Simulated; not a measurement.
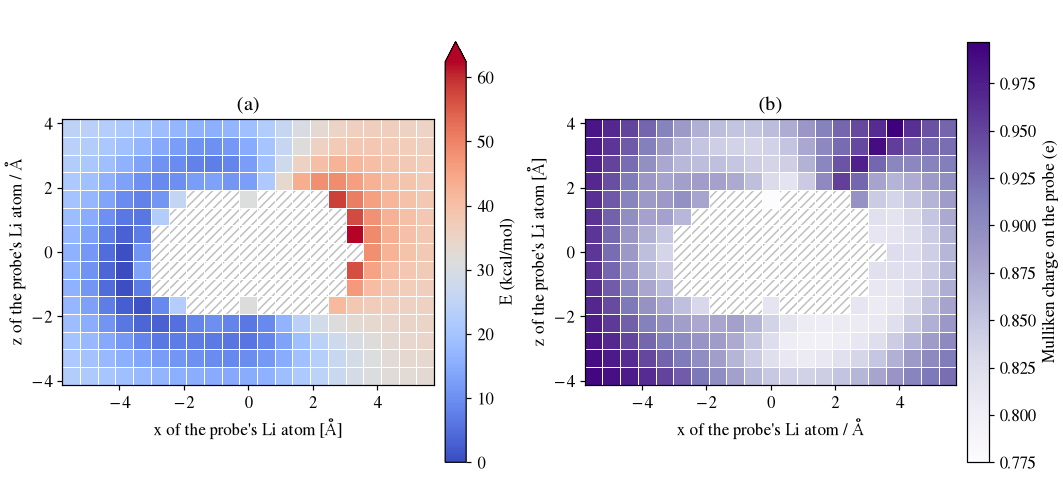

CH₄AlLi (SMILES [Li][CH2][AlH2]) with the probe Li+. The probe is moved over the plane through the molecule's long axis and the normal of its main plane. The first coordinate is: x of the probe's Li atom; the second: z of the probe's Li atom. Nothing is relaxed (molecule and probe rigid). The grid has 21 × 15 points. At 69 points there is no value (left out of the scan, as a rule where atoms come close). Points are written as (first, second). All energies are given in kcal/mol relative to the lowest grid point. Theory: RKS PBE0-D4/def2-TZVP.

Panel (a) is the energy; panel (b) is the computed Mulliken charge on the probe, in e.

Drawn: one coloured cell a grid point, one colour for all values above the top of the scale, hatched blanks where no value was computed.

**How does the Mulliken charge on the probe vary over the map, and what is it at the lowest grid point?**

Leaving out the highest fifth of the energies, it runs from 0.78 e at (0.00 Å, 1.65 Å) [nearest 1 H at 1.58 Å] to 1.00 e at (3.85 Å, 3.85 Å). At the lowest grid point, (−3.85 Å, −0.55 Å) [nearest 1 H at 1.77 Å], it is 0.86 e.

```csv
"z of the probe's Li atom ↓, x of the probe's Li atom →",−4.95,−3.85,−2.75,−1.65,−0.55,0.55,1.65,2.75,3.85,4.95
3.85,0.97,0.93,0.89,0.86,0.85,0.87,0.91,0.95,1.00,0.94
3.30,0.96,0.91,0.86,0.84,0.83,0.85,0.90,0.95,0.95,0.93
2.75,0.95,0.90,0.86,0.85,0.84,0.84,0.91,0.97,0.91,0.91
2.20,0.94,0.89,0.88,0.88,0.86,0.82,0.90,0.93,0.87,0.89
1.65,0.94,0.89,0.90,–,–,–,–,0.89,0.83,0.87
1.10,0.93,0.88,0.86,–,–,–,–,–,0.82,0.85
0.55,0.93,0.87,–,–,–,–,–,–,0.82,0.84
0.00,0.92,0.86,–,–,–,–,–,–,0.83,0.84
−0.55,0.93,0.86,–,–,–,–,–,–,0.82,0.84
−1.10,0.93,0.88,–,–,–,–,–,–,0.81,0.85
−1.65,0.94,0.89,0.85,–,–,–,–,0.81,0.81,0.86
−2.20,0.96,0.91,0.88,0.88,0.87,0.82,0.80,0.81,0.82,0.87
−2.75,0.97,0.93,0.90,0.89,0.85,0.81,0.80,0.81,0.84,0.89
−3.30,0.98,0.95,0.91,0.88,0.84,0.81,0.81,0.83,0.87,0.90
−3.85,0.99,0.96,0.93,0.90,0.86,0.84,0.84,0.86,0.89,0.92
```

The table holds every second grid line.

The run behind this (8 atoms in its input) took 17 min (wall time) on one thread of Arm Neoverse V2. Command: `dft run input.yaml --threads 1 --pin off --max-ram 2560MiB --backend cpu --events-out ev --progress --plain --runs-dir out`. The host was shared, so the time is rough. The program was a development build.
